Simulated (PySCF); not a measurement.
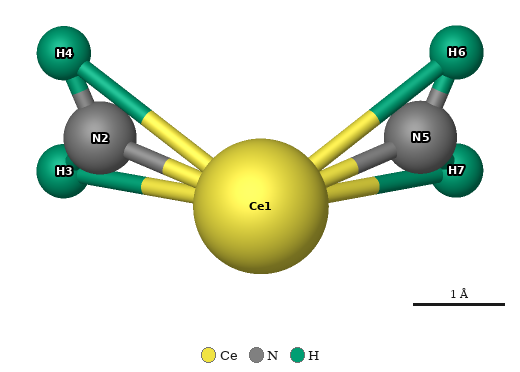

The input geometry of the first run (ball-and-stick view, seen at a tilt; atoms are numbered from 1 in the order of the input). Sticks mark near contacts. Bond lengths as drawn: Ce–H 2.91 Å, Ce–N 2.19 Å and H–N 1.02 Å.

# What a change does: single-point calculation on CeN2H4

System: CeN2H4, charge +1.
Method of the first run: RKS PBE0, Ce lcecp-1-SVP with ECP47, N def2-SVP, H def2-SVP; non-relativistic Hamiltonian with a scalar-relativistic core potential; density fitting (PySCF 2.14.0).

Text and figures count atoms from 1; the logs count them from 0 in places.

Input, the first run:
```python
mol = gto.M(atom='''
Ce     0.00000     0.00000    -0.25030
N      1.77305    -0.00000     1.03255
H      2.17238    -0.81153     1.51323
H      2.17238     0.81153     1.51323
N     -1.77305     0.00000     1.03255
H     -2.17238     0.81153     1.51323
H     -2.17238    -0.81153     1.51323''',
    basis={'Ce': 'lcecp-1-SVP', 'N': 'def2-SVP', 'H': 'def2-SVP'},
    ecp={'Ce': 'lcecp-1-SVP'},
    charge=1, spin=0)
mf = dft.RKS(mol, xc='PBE0')
mf.grids.atom_grid = (50, 194)  # f atoms: at least (60, 302), unpruned
mf = mf.density_fit()  # Ce AutoAux, N def2-universal-JKFIT, H def2-universal-JKFIT
mf.conv_tol = 1e-08; mf.max_cycle = 55
mf.kernel(dm0)
```

The script is an equivalent of the set-up of the self-consistent field. The run itself was carried out by a driver, which started from the orbitals of the step before it where there was one and computed the further properties.

Launched with:
```bash
OMP_NUM_THREADS=2 python <driver script>
```

Hardware: 2 threads of Arm Neoverse N1, 24 GiB of memory available, shared host.

Output (the first run):
```
init E= -143.417955221889
  HOMO = -0.521803145822426  LUMO = -0.279455458881478  gap/eV = 6.59462
cycle= 1 E= -143.541042573356  delta_E= -0.123  |g|= 0.934  |ddm|= 2.56
  HOMO = -0.2546185628178  LUMO = -0.236800518875023  gap/eV = 0.48485
cycle= 2 E= -141.566745615404  delta_E= 1.97  |g|= 2.47  |ddm|= 4.28
  HOMO = -0.410945865148939  LUMO = -0.222069993018707  gap/eV = 5.13957
cycle= 3 E= -143.721790937578  delta_E= -2.16  |g|= 0.266  |ddm|= 4.07
  HOMO = -0.402024948464259  LUMO = -0.254163013828663  gap/eV = 4.02353
cycle= 4 E= -143.749339309206  delta_E= -0.0275  |g|= 0.0644  |ddm|= 0.48
  HOMO = -0.395881229037709  LUMO = -0.242404159560195  gap/eV = 4.17632
cycle= 5 E= -143.75037683626  delta_E= -0.00104  |g|= 0.00674  |ddm|= 0.0885
  HOMO = -0.397026357456031  LUMO = -0.24205578974113  gap/eV = 4.21696
cycle= 6 E= -143.750388150089  delta_E= -1.13e-05  |g|= 0.00274  |ddm|= 0.0118
  HOMO = -0.397175933056612  LUMO = -0.24195470306169  gap/eV = 4.22378
cycle= 7 E= -143.750390342523  delta_E= -2.19e-06  |g|= 0.000392  |ddm|= 0.00381
  HOMO = -0.397215546336835  LUMO = -0.241954837611441  gap/eV = 4.22486
cycle= 8 E= -143.750390395871  delta_E= -5.33e-08  |g|= 9.84e-05  |ddm|= 0.000609
  HOMO = -0.397223728557346  LUMO = -0.241955609580806  gap/eV = 4.22506
cycle= 9 E= -143.750390399349  delta_E= -3.48e-09  |g|= 2.42e-05  |ddm|= 0.00016
  HOMO = -0.397230290592653  LUMO = -0.241954009271346  gap/eV = 4.22528
Extra cycle  E= -143.750390399158  delta_E= 1.91e-10  |g|= 4.04e-05  |ddm|= 7.41e-05
converged SCF energy = -143.750390399158
```

For the second run the input was changed thus:
```diff
-Ce     0.00000     0.00000    -0.25030
-N      1.77305    -0.00000     1.03255
-H      2.17238    -0.81153     1.51323
-H      2.17238     0.81153     1.51323
-N     -1.77305     0.00000     1.03255
-H     -2.17238     0.81153     1.51323
-H     -2.17238    -0.81153     1.51323''',
+Ce     0.00000     0.00000     0.00000
+N      2.14200     0.00000     0.95860
+H      2.68060    -0.83000     1.19960
+H      2.68060     0.83000     1.19960
+N     -2.14200     0.00000     0.95860
+H     -2.68060     0.83000     1.19960
+H     -2.68060    -0.83000     1.19960''',
```

Predict how the results change.

With the same method and basis, the second run lies 11.6 kcal/mol higher. The HOMO goes from −10.81 to −10.65 eV. The LUMO goes from −6.58 to −6.96 eV. The SCF takes 10 iterations against 9.

Output (the second run):
```
init E= -143.336731623631
  HOMO = -0.503028622746681  LUMO = -0.278371957588413  gap/eV = 6.11322
cycle= 1 E= -143.513204422033  delta_E= -0.176  |g|= 0.928  |ddm|= 2.46
  HOMO = -0.28258158221028  LUMO = -0.280499259028833  gap/eV = 0.05666
cycle= 2 E= -140.543769517195  delta_E= 2.97  |g|= 2.82  |ddm|= 3.53
  HOMO = -0.378308540782726  LUMO = -0.20389235710467  gap/eV = 4.74611
cycle= 3 E= -143.698297408462  delta_E= -3.15  |g|= 0.269  |ddm|= 3.31
  HOMO = -0.391802368439524  LUMO = -0.263011022929702  gap/eV = 3.50459
cycle= 4 E= -143.73109047785  delta_E= -0.0328  |g|= 0.058  |ddm|= 0.582
  HOMO = -0.39032335527319  LUMO = -0.256918129156972  gap/eV = 3.63014
cycle= 5 E= -143.731938849039  delta_E= -0.000848  |g|= 0.00758  |ddm|= 0.0759
  HOMO = -0.391183303598133  LUMO = -0.255944349013373  gap/eV = 3.68004
cycle= 6 E= -143.731954688646  delta_E= -1.58e-05  |g|= 0.00352  |ddm|= 0.0135
  HOMO = -0.391382203833263  LUMO = -0.255866701766423  gap/eV = 3.68756
cycle= 7 E= -143.731957698494  delta_E= -3.01e-06  |g|= 0.00128  |ddm|= 0.00334
  HOMO = -0.391473871841034  LUMO = -0.255828871451426  gap/eV = 3.69109
cycle= 8 E= -143.731958165516  delta_E= -4.67e-07  |g|= 0.000354  |ddm|= 0.00131
  HOMO = -0.391492097256204  LUMO = -0.255806776456709  gap/eV = 3.69219
cycle= 9 E= -143.731958204938  delta_E= -3.94e-08  |g|= 5.74e-05  |ddm|= 0.000435
  HOMO = -0.391496765748778  LUMO = -0.255805305138295  gap/eV = 3.69235
cycle= 10 E= -143.731958206085  delta_E= -1.15e-09  |g|= 3.24e-06  |ddm|= 8.46e-05
  HOMO = -0.391497438940469  LUMO = -0.255805604885599  gap/eV = 3.69236
Extra cycle  E= -143.731958206097  delta_E= -1.26e-11  |g|= 4.24e-06  |ddm|= 1.65e-05
converged SCF energy = -143.731958206097
```

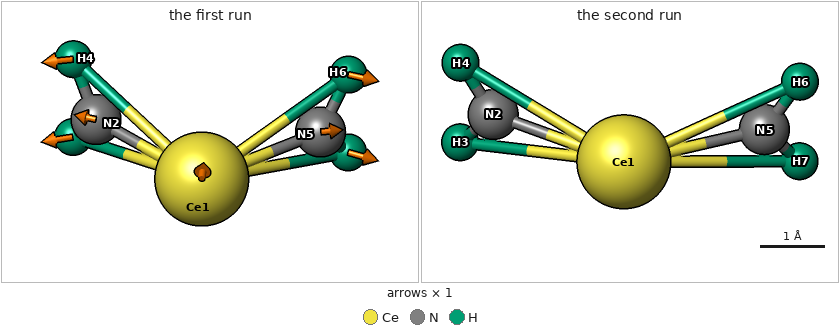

The two input geometries at one scale (ball-and-stick view, seen at a tilt). The orange arrows on the first give the shifts of the atoms after the best rigid fit, at true length. The largest moves after the best rigid fit, 0.53 Å, are those of H3, H4, H6 and H7. Largest moves by element: H 0.53 Å, Ce 0.41 Å, N 0.38 Å. Among the contacts that change: Ce1–N2 2.188 → 2.347 Å, Ce1–H3 2.913 → 3.052 Å, N2–H3 1.024 → 1.018 Å.

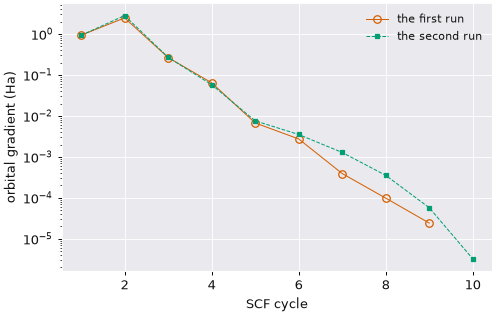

Convergence of the two runs: orbital gradient against the SCF cycle. The first run takes 9 cycles in all, and the second run takes 10.

The two runs side by side:

| quantity | the first run | the second run |
| --- | --- | --- |
| outcome | converged | converged |
| total energy (hartree) | −143.750390 | −143.731958 |
| HOMO (eV) | −10.81 | −10.65 |
| LUMO (eV) | −6.58 | −6.96 |
| SCF iterations | 9 | 10 |
| basis functions | 81 | 81 |
| wall time (shared host) | 1.5 s | 3.7 s |
